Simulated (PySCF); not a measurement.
**C2H4NS− (SMILES [H]/N=C\C[S-]) at B3LYP/def2-SVP**

What is the vertical singlet–triplet gap of C2H4NS− at B3LYP/def2-SVP? 

Program for the calculation: PySCF 2.14.0.

## (1) The system as given

C2H4NS− has 8 atoms, charge -1, and is taken as a singlet. SMILES: `[H]/N=C\C[S-]`. Geometry: relaxed at GFN2-xTB. This is one conformer, not always the lowest.

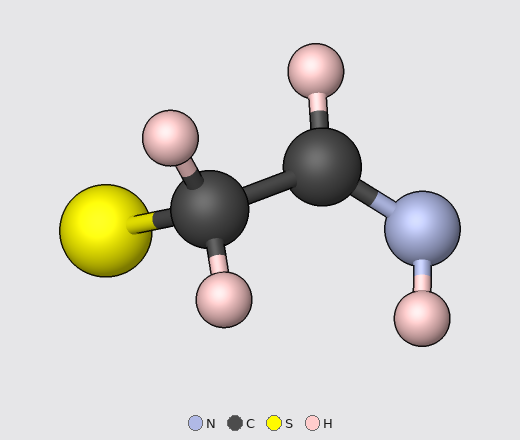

The structure, seen from a chosen angle (nitrogen light blue, carbon dark grey, sulfur yellow, hydrogen pink).

## (2) A single-point energy at B3LYP/def2-SVP

The input, calc.py:

```python
# N=CC[S-]
from pyscf import gto, dft

mol = gto.M(
    atom='''
N     -0.238767     3.094616    -0.655546
C     -0.079954     1.134384     0.744344
C      0.483997    -1.492846     0.023659
S     -2.741331    -2.666668     0.196626
H      0.207265     2.704463    -2.498993
H     -0.560360     1.409414     2.723341
H      1.694876    -2.504567     1.365686
H      1.234294    -1.678795    -1.899099
''',
    basis='def2-svp',
    spin=0,
    verbose=3,
    charge=-1,
    unit='bohr',
    max_memory=1860,
)

calc0 = dft.RKS(mol)
calc0.xc = 'b3lyp'
calc0.grids.level = 1
calc0.conv_tol = 1e-10
calc0.kernel()
if not calc0.converged:
    calc0 = calc0.newton().run(calc0.mo_coeff, calc0.mo_occ)

energy = calc0.e_tot
print(f'total energy: {energy:.8f} hartree')
```

Started as:

```console
OMP_NUM_THREADS=1 python calc.py
```

The log of the run:

```text
converged SCF energy = -531.342954827313
total energy: -531.34295483 hartree
```

Run time: 3.6 s. Hardware: 1 thread of Intel Xeon Platinum 8259CL at 2.50GHz (Skylake/Cascade Lake), shared host; peak memory 0.24 GiB.

## (3) The triplet, same level

The input, geometry.xyz:

```xyz
8
C2H4NS
N     -0.126350     1.637600    -0.346900
C     -0.042310     0.600290     0.393890
C      0.256120    -0.789980     0.012520
S     -1.450650    -1.411140     0.104050
H      0.109680     1.431140    -1.322410
H     -0.296530     0.745830     1.441130
H      0.896890    -1.325360     0.722690
H      0.653160    -0.888380    -1.004960
```

The input, input.py:

```python
from pyscf import gto, dft

mol = gto.M(
    atom='geometry.xyz',
    max_memory=1860,
    spin=2,
    basis='def2-svp',
    verbose=3,
    charge=-1,
)

mf = dft.UKS(mol, xc='b3lyp')
mf.grids.level = 1
mf.conv_tol = 1e-10
mf.kernel()
if not mf.converged:
    mf = mf.newton().run(mf.mo_coeff, mf.mo_occ)

etot = mf.e_tot
print(f'total energy: {etot:.8f} hartree')
```

Started as:

```console
OMP_NUM_THREADS=1 python input.py
```

The log of the run:

```text
WARN: HOMO -0.0795333007524643 >= LUMO -0.262086638260308

WARN: HOMO 0.236574545035678 >= LUMO 0.168992819137471

WARN: HOMO 0.173085778608103 >= LUMO 0.0999381982532945

WARN: HOMO 0.159359708655454 >= LUMO 0.054181829779842

WARN: HOMO 0.161832213583908 >= LUMO 0.0698124462159293

WARN: HOMO 0.156244796761064 >= LUMO 0.0740302245557354

WARN: HOMO 0.154881836859154 >= LUMO 0.0741910014387703

WARN: HOMO 0.153203913166519 >= LUMO 0.0754871776932808

WARN: HOMO 0.152794436593125 >= LUMO 0.0754688221515485

WARN: HOMO 0.15255471220624 >= LUMO 0.0756096801001434

WARN: HOMO 0.15234420459937 >= LUMO 0.0755624898769591

WARN: HOMO 0.152304100139022 >= LUMO 0.0754980391586502

WARN: HOMO 0.152358153416599 >= LUMO 0.0754387861821346

WARN: HOMO 0.152286940994215 >= LUMO 0.0754843065597499

WARN: HOMO 0.152338958585397 >= LUMO 0.0754597341837995

WARN: HOMO 0.152335470430569 >= LUMO 0.0754677664716765

WARN: HOMO 0.15233823122861 >= LUMO 0.0754711845361693

WARN: HOMO 0.152339092908292 >= LUMO 0.075471607079562

WARN: HOMO 0.152339450018621 >= LUMO 0.0754714703242167

WARN: HOMO 0.152339901785659 >= LUMO 0.0754717733031005

converged SCF energy = -531.214043980045  <S^2> = 2.0061502  2S+1 = 3.0040974
total energy: -531.21404398 hartree
```

It took 7.2 s on 1 thread of Intel Xeon Platinum 8259CL at 2.50GHz (Skylake/Cascade Lake), shared host; peak memory 0.25 GiB.

## (4) Results

At B3LYP/def2-SVP:

| quantity | value |
| --- | --- |
| singlet: total energy | -531.34295 Eh |
| singlet: HOMO energy | 0.96 eV |
| singlet: LUMO energy | 5.62 eV |
| singlet: HOMO–LUMO gap (to an unbound level, set by the basis) | 4.66 eV |
| triplet: total energy | -531.21404 Eh |
| triplet: HOMO energy (highest over α and β) | 4.15 eV |
| triplet: ⟨S²⟩ | 2.006 |
| vertical energy of the triplet above the singlet | 3.508 eV |

In words: At this shape the triplet lies 3.51 eV (81 kcal/mol) above the singlet. For an anion a state so high probably lies above electron detachment. Mulliken charges (singlet) run from -0.67 on S4 to +0.07 on C3. The HOMO (singlet) lies at positive energy, 0.96 eV; only total energies tell whether the electron is bound. Mulliken charges (triplet) run from -0.38 on S4 to +0.06 on C3; they depend strongly on the basis. The HOMO (triplet) lies at positive energy, 4.15 eV; only total energies tell whether the electron is bound.
